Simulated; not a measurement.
# Single-point calculation of C$_{4}$HF$_{5}$

- system: C$_{4}$HF$_{5}$, multiplicity 3
- method: UKS B3LYP-D3/def2-SVP

The geometry was changed on purpose from one at this level: PBE0-D4/def2-TZVP.

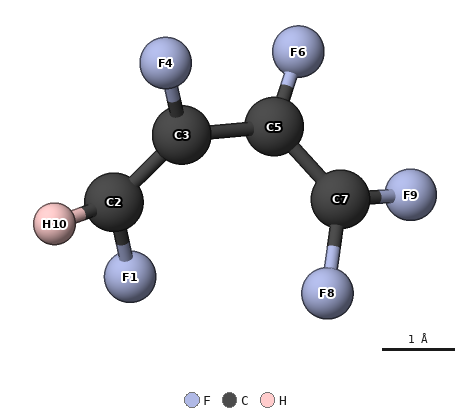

Fig. 1: The structure (ball-and-stick view, seen at a tilt; atoms are numbered from 1 in the order of the input).

The input
```yaml
crystal:
  periodic: [false, false, false]
  atoms:
    - {symbol: F, position_ang: [0.394166, 1.944541, 0.451738]}
    - {symbol: C, position_ang: [-0.344464, 1.492600, -0.587917]}
    - {symbol: C, position_ang: [-0.620137, 0.168147, -0.813676]}
    - {symbol: F, position_ang: [-1.325031, -0.268556, -1.854374]}
    - {symbol: C, position_ang: [-0.391675, -0.861246, 0.331929]}
    - {symbol: F, position_ang: [-1.230162, -1.618674, 0.581341]}
    - {symbol: C, position_ang: [0.886049, -1.143333, 0.747315]}
    - {symbol: F, position_ang: [2.033389, -0.393382, 0.539368]}
    - {symbol: F, position_ang: [1.043970, -1.892961, 1.745638]}
    - {symbol: H, position_ang: [-0.265120, 2.249791, -1.401407]}
basis:
  gaussian: {orbitals: def2-SVP}
magnetization: {spin_polarized: true, initial_magnetization: 2}
hamiltonian: {xc: {name: B3LYP-D3}}
```

Run as:
```bash
dft run in.yaml --threads 4 --pin off --events-out ev --progress --plain --max-ram 11315MiB
```

Log
```
Error: YAML parse error: error: line 17 column 19: hamiltonian.xc: no functional is named "B3LYP-D3"; the names, which are not case-sensitive, are SVWN5, SPW92, PBE, PBE0, PBEsol, revPBE, revPBE0, RPBE, rPW86-PBE, HSE06, wPBEh, LC-wPBE, HISS, HF, BLYP, B3LYP, B3LYP5, BHLYP, CAM-B3LYP, r2SCAN, r2SCANh, r2SCAN0, r2SCAN50, B97, wB97, wB97X, wB97X-V, B97M-V, wB97M-V, B2PLYP, B2GP-PLYP, PBE0-DH, PBE-QIDH
  --> <input>:17:19
   |
15 |   gaussian: {orbitals: def2-SVP}
16 | magnetization: {spin_polarized: true, initial_magnetization: 2}
17 | hamiltonian: {xc: {name: B3LYP-D3}}
   |                   ^ hamiltonian.xc: no functional is named "B3LYP-D3"; the names, which are not case-sensitive, are SVWN5, SPW92, PBE, PBE0, PBEsol, revPBE, revPBE0, RPBE, rPW86-PBE, HSE06, wPBEh, LC-wPBE, HISS, HF, BLYP, B3LYP, B3LYP5, BHLYP, CAM-B3LYP, r2SCAN, r2SCANh, r2SCAN0, r2SCAN50, B97, wB97, wB97X, wB97X-V, B97M-V, wB97M-V, B2PLYP, B2GP-PLYP, PBE0-DH, PBE-QIDH
```

Outcome

- outcome: refused by the program
- hardware: 4 threads of Arm Neoverse V1, 23 GiB of memory available, shared host

What went wrong

A setting was made wrong on purpose: method. The program refused the input: “YAML parse error: error: line 17 column 19: hamiltonian.xc: no functional is named "B3LYP-D3" …”

The run behind this (10 atoms in its input) lasted 0.05 s of wall time on 4 threads of Arm Neoverse V1. The machine was shared, and the program was a development build.
